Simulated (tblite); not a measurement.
**C5H12F2Si: geometry relaxation (part 1 of 2)**

System: C5H12F2Si.
Method: GFN2-xTB geometry optimisation, gas phase (tblite 0.8.0).

It belongs to a series of runs on one base structure; here: terminal F group replaced by H.

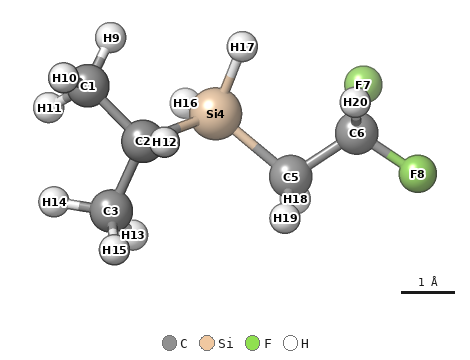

*The input geometry (ball-and-stick view, seen at a tilt; atoms are numbered from 1 in the order of the input).*

### The input
```
{"job": {"kind": "relax", "xc": "GFN2-xTB", "basis": "xTB"}, "charge": 0, "multiplicity": 1}
C     -2.135300     1.260500     0.018900
C     -1.206900     0.162100     0.444800
C     -1.855400    -1.160200     0.156500
Si     0.377900     0.459500    -0.490500
C      1.689200    -0.812600    -0.108000
C      2.965400    -0.045200     0.194500
F      3.328000     0.734700    -0.907100
F      4.059200    -0.894500     0.413000
H     -1.564900     2.092800    -0.431300
H     -2.736300     1.561300     0.914400
H     -2.792800     0.808100    -0.753600
H     -0.970900     0.248600     1.543200
H     -1.346600    -1.751000    -0.630700
H     -2.894900    -0.935900    -0.190400
H     -1.984400    -1.796800     1.043800
H      0.030300     0.534400    -1.892300
H      0.896400     1.763000    -0.021400
H      1.902800    -1.366500    -1.057700
H      1.400800    -1.505800     0.682300
H      2.833200     0.654300     1.068500
```

The first line tells a small driver script what to run in tblite; the rest is the geometry in Å.

Hardware: 1 CPU thread, shared host.

Launched with:
```bash
OMP_NUM_THREADS=1 python <driver script> task.json out
```

### The program's output
```
step      E/eV     max force
  0    -761.71379    1.735
  1    -761.92707    0.760
  2    -762.00594    0.520
  3    -762.05047    0.470
  4    -762.09392    0.475
  5    -762.12173    0.457
  6    -762.14679    0.513
  7    -762.16708    0.362
  8    -762.18355    0.267
  9    -762.19624    0.239
 10    -762.20714    0.224
 11    -762.21663    0.240
 12    -762.22428    0.176
 13    -762.22946    0.152
 14    -762.23325    0.163
 15    -762.23719    0.162
 16    -762.24191    0.150
 17    -762.24717    0.154
 18    -762.25246    0.152
 19    -762.25781    0.165
 20    -762.26371    0.185
 21    -762.27058    0.197
 22    -762.27832    0.211
 23    -762.28639    0.203
 24    -762.29434    0.214
 25    -762.30191    0.194
 26    -762.30851    0.200
 27    -762.31375    0.146
 28    -762.31823    0.150
 29    -762.32191    0.164
 30    -762.32539    0.324
 31    -762.33014    0.220
 32    -762.33589    0.114
 33    -762.33850    0.117
 34    -762.34299    0.153
 35    -762.34653    0.146
 36    -762.34921    0.103
 37    -762.35074    0.082
 38    -762.35210    0.099
 39    -762.35387    0.133
 40    -762.35634    0.151
 41    -762.35948    0.119
 42    -762.36194    0.109
 43    -762.36405    0.104
 44    -762.36648    0.100
 45    -762.36954    0.128
 46    -762.37196    0.097
 47    -762.37342    0.113
 48    -762.37461    0.078
 49    -762.37622    0.086
 50    -762.37817    0.111
 51    -762.38075    0.139
 52    -762.38355    0.133
 53    -762.38687    0.130
 54    -762.39091    0.149
 55    -762.39616    0.162
 56    -762.40104    0.360
 57    -762.37532    0.741
 58    -762.40963    0.241
 59    -762.41434    0.235
 60    -762.42732    0.456
 61    -762.43367    0.176
 62    -762.43752    0.164
 63    -762.44882    0.168
 64    -762.45289    0.156
 65    -762.45871    0.148
 66    -762.46143    0.111
 67    -762.46402    0.128
 68    -762.46688    0.147
 69    -762.46955    0.124
 70    -762.47167    0.112
 71    -762.47307    0.088
 72    -762.47509    0.111
 73    -762.47705    0.093
 74    -762.47860    0.067
 75    -762.47946    0.055
 76    -762.48007    0.047
 77    -762.48065    0.050
 78    -762.48131    0.051
 79    -762.48194    0.052
 80    -762.48254    0.054
 81    -762.48310    0.048
 82    -762.48362    0.043
 83    -762.48406    0.054
 84    -762.48438    0.038
 85    -762.48460    0.030
 86    -762.48479    0.035
 87    -762.48502    0.038
 88    -762.48531    0.045
 89    -762.48564    0.042
 90    -762.48593    0.037
 91    -762.48620    0.038
 92    -762.48646    0.049
 93    -762.48673    0.046
 94    -762.48698    0.039
 95    -762.48724    0.045
 96    -762.48754    0.044
 97    -762.48796    0.060
 98    -762.48849    0.070
 99    -762.48900    0.049
100    -762.48948    0.056
101    -762.48998    0.065
102    -762.49062    0.083
103    -762.49134    0.076
104    -762.49217    0.060
105    -762.49304    0.060
106    -762.49400    0.081
107    -762.49502    0.080
108    -762.49590    0.063
109    -762.49637    0.066
110    -762.49697    0.057
111    -762.49736    0.038
112    -762.49792    0.038
113    -762.49815    0.039
114    -762.49867    0.049
115    -762.49900    0.046
116    -762.49925    0.030
117    -762.49939    0.030
118    -762.49956    0.030
119    -762.49981    0.037
120    -762.50021    0.043
121    -762.50072    0.050
122    -762.50123    0.055
123    -762.50166    0.049
124    -762.50202    0.046
125    -762.50242    0.053
126    -762.50287    0.049
127    -762.50358    0.041
128    -762.50387    0.039
129    -762.50429    0.039
130    -762.50459    0.047
131    -762.50496    0.048
132    -762.50535    0.043
133    -762.50573    0.035
134    -762.50602    0.038
135    -762.50627    0.034
136    -762.50646    0.035
137    -762.50664    0.029
138    -762.50677    0.021
139    -762.50686    0.020
140    -762.50694    0.020
141    -762.50707    0.020
142    -762.50722    0.027
143    -762.50741    0.033
144    -762.50761    0.034
145    -762.50776    0.024
146    -762.50785    0.019
147    -762.50791    0.014
148    -762.50795    0.011
149    -762.50797    0.009
```

### Trajectory as extended XYZ (Å, eV, eV/Å), 11 of the 150 frames kept, from step=0 to step=149
```
20
Properties=species:S:1:pos:R:3:forces:R:3 step=0 energy=-761.71379
C    -2.1353    1.2605    0.0189   -0.9120   0.5670   0.1710
C    -1.2069    0.1621    0.4448    0.8720  -0.0740   1.2660
C    -1.8554   -1.1602    0.1565   -1.2230  -1.2150  -0.1950
Si    0.3779    0.4595   -0.4905    0.2370   0.8820  -0.0850
C     1.6892   -0.8126   -0.1080    1.1300  -0.4360  -1.0110
C     2.9654   -0.0452    0.1945    0.4600  -0.1320  -0.0890
F     3.3280    0.7347   -0.9071   -0.3260  -0.7730   1.0900
F     4.0592   -0.8945    0.4130   -1.1310   0.9980  -0.1100
H    -1.5649    2.0928   -0.4313   -0.7490  -0.1330   0.4830
H    -2.7363    1.5613    0.9144    0.2820   0.1880  -1.1120
H    -2.7928    0.8081   -0.7536    0.2490   0.9770   0.4030
H    -0.9709    0.2486    1.5432   -0.3900  -0.0720  -0.7820
H    -1.3466   -1.7510   -0.6307   -0.3010   0.3130   0.4690
H    -2.8949   -0.9359   -0.1904    0.7520  -0.6750   0.1430
H    -1.9844   -1.7968    1.0438    0.2800   0.1370  -0.2740
H     0.0303    0.5344   -1.8923    0.1080  -0.0400  -0.4250
H     0.8964    1.7630   -0.0214   -0.0790  -0.0490  -0.1240
H     1.9028   -1.3665   -1.0577   -0.1680   0.0600   0.9210
H     1.4008   -1.5058    0.6823    0.3950   0.1110  -0.1240
H     2.8332    0.6543    1.0685    0.5150  -0.6340  -0.6150
20
Properties=species:S:1:pos:R:3:forces:R:3 step=15 energy=-762.23719
C    -2.2178    1.3177    0.0461   -0.0760   0.0640  -0.0490
C    -1.2602    0.1749    0.4111   -0.0810   0.0410   0.0410
C    -1.8773   -1.2156    0.1692    0.0090  -0.0340   0.0160
Si    0.3728    0.4750   -0.5261    0.0380   0.0670  -0.0110
C     1.7308   -0.8137   -0.1526    0.1390  -0.0010   0.0360
C     3.0024   -0.0767    0.1769    0.0380   0.0190   0.0320
F     3.4006    0.7188   -0.8516   -0.0700  -0.0460  -0.0020
F     4.0497   -0.9186    0.3994   -0.1090   0.0020   0.0120
H    -1.6665    2.2049   -0.2547    0.0000   0.0470   0.0530
H    -2.8619    1.6058    0.8751   -0.0150  -0.1600   0.0220
H    -2.8530    1.0412   -0.7897    0.0220  -0.0490  -0.0690
H    -1.0672    0.2637    1.4836    0.0680   0.0200   0.0330
H    -1.3299   -1.7746   -0.5871   -0.0390   0.0230  -0.0500
H    -2.9127   -1.1411   -0.1594    0.0640   0.0500   0.0220
H    -1.8669   -1.8118    1.0786    0.0020   0.0030   0.0170
H     0.1499    0.5174   -1.9672   -0.0250  -0.0590  -0.1330
H     0.8738    1.7843   -0.0950    0.0190   0.0650   0.0340
H     1.9326   -1.4497   -1.0127   -0.0540  -0.0160  -0.0110
H     1.4959   -1.4601    0.6904   -0.0230   0.0060   0.0010
H     2.8999    0.5688    1.0626    0.0930  -0.0430   0.0080
20
Properties=species:S:1:pos:R:3:forces:R:3 step=30 energy=-762.32539
C    -2.2978    1.2928    0.0499    0.1140  -0.1380  -0.0010
C    -1.2339    0.2395    0.3776    0.0900  -0.0200  -0.0090
C    -1.8242   -1.1720    0.1847    0.0140   0.0380  -0.0380
Si    0.3971    0.5321   -0.5892   -0.1930   0.2430  -0.0940
C     1.7096   -0.7689   -0.1053   -0.0930  -0.0240  -0.0720
C     3.0333   -0.1296    0.1896    0.0730   0.0340  -0.0390
F     3.4449    0.6511   -0.8425   -0.0250   0.0760  -0.0920
F     4.0133   -1.0593    0.3357    0.0650  -0.0960   0.0800
H    -1.9009    2.2979    0.0893    0.1840   0.1500  -0.0160
H    -3.1156    1.2430    0.7608   -0.1230  -0.0920   0.0960
H    -2.7066    1.1287   -0.9426    0.0660  -0.0010  -0.0720
H    -0.9716    0.3577    1.4381   -0.1580   0.0210  -0.0280
H    -1.3658   -1.7071   -0.6466    0.0370   0.0430   0.0740
H    -2.8870   -1.0995   -0.0391    0.0130  -0.0490   0.1010
H    -1.7052   -1.7698    1.0863    0.0010  -0.0310  -0.0920
H     0.2035    0.4139   -2.0419   -0.0210   0.0570   0.0800
H     0.8788    1.8750   -0.2171   -0.0060  -0.1080  -0.0660
H     1.8716   -1.4543   -0.9346   -0.0380  -0.0910  -0.0310
H     1.4095   -1.3574    0.7547    0.0200  -0.0620   0.1120
H     3.0421    0.4970    1.0892   -0.0210   0.0500   0.1060
20
Properties=species:S:1:pos:R:3:forces:R:3 step=45 energy=-762.36954
C    -2.2684    1.2898    0.0254   -0.0170   0.0000   0.0150
C    -1.2246    0.2421    0.4084    0.0440   0.0800  -0.0230
C    -1.7615   -1.1830    0.1960   -0.0410   0.0140  -0.0170
Si    0.3750    0.5693   -0.5767    0.0780  -0.0230  -0.0670
C     1.6585   -0.7624   -0.0806   -0.0610   0.0080  -0.0430
C     3.0041   -0.1447    0.1757   -0.0390  -0.0070  -0.0040
F     3.4193    0.6091   -0.8764   -0.0160  -0.0210  -0.0160
F     3.9630   -1.0947    0.3418    0.0450   0.0000   0.0250
H    -1.8953    2.2903    0.2337   -0.0050  -0.0140  -0.0340
H    -3.1842    1.1473    0.5959   -0.0390  -0.0060  -0.0080
H    -2.5080    1.2314   -1.0340    0.0000  -0.0170   0.0360
H    -1.0201    0.3803    1.4750   -0.0460  -0.0360   0.0320
H    -1.3688   -1.6435   -0.7062    0.0300   0.0280  -0.0740
H    -2.8421   -1.1631    0.0988   -0.1200  -0.0020   0.0450
H    -1.5205   -1.8351    1.0304    0.0860   0.0140   0.0360
H     0.0991    0.4681   -2.0164    0.0440  -0.0320   0.0410
H     0.9104    1.9044   -0.2921   -0.0170   0.0040   0.0610
H     1.7719   -1.4889   -0.8844    0.0130  -0.0150   0.0150
H     1.3652   -1.3061    0.8164    0.0170   0.0070  -0.0300
H     3.0219    0.5001    1.0660    0.0440   0.0190   0.0100
20
Properties=species:S:1:pos:R:3:forces:R:3 step=60 energy=-762.42732
C    -2.3007    1.3001   -0.0320    0.0180  -0.1160   0.0030
C    -1.2458    0.2959    0.4296   -0.0910  -0.0890  -0.0160
C    -1.6991   -1.1446    0.1799   -0.1520  -0.2230  -0.1650
Si    0.3937    0.5856   -0.5006   -0.0450  -0.0140   0.1460
C     1.6321   -0.7896   -0.0239    0.0280   0.0050   0.0650
C     2.9952   -0.1814    0.1430    0.0110  -0.0080  -0.0060
F     3.3854    0.4570   -0.9938   -0.0160  -0.0050   0.0440
F     3.9515   -1.1196    0.3759    0.0080  -0.0140   0.0140
H    -2.0362    2.3129    0.2622    0.0560  -0.0390  -0.0040
H    -3.2683    1.0609    0.4068   -0.0170   0.0220  -0.0280
H    -2.3902    1.2759   -1.1112   -0.1090   0.0080  -0.1210
H    -1.1629    0.4280    1.5150    0.2120  -0.0410  -0.0670
H    -1.6801   -1.3929   -0.8937    0.0010   0.1060   0.4440
H    -2.7221   -1.2898    0.5325    0.0580  -0.0090  -0.0070
H    -1.0595   -1.8543    0.7176   -0.1410   0.1810  -0.2220
H     0.2074    0.4529   -1.9466   -0.0420   0.1080  -0.0430
H     0.8901    1.9093   -0.1256    0.1110   0.0660  -0.0340
H     1.6947   -1.5487   -0.8039   -0.0070   0.0270   0.0150
H     1.3644   -1.2969    0.9017    0.0660   0.0530   0.0100
H     3.0453    0.5498    0.9640    0.0500  -0.0200  -0.0260
```

Run time: the GFN2-xTB geometry optimisation behind this (20 atoms in its input) took 1.2 s of wall time on one thread of Arm Neoverse V1, with a peak memory of 0.18 GiB. The machine was shared with other jobs.
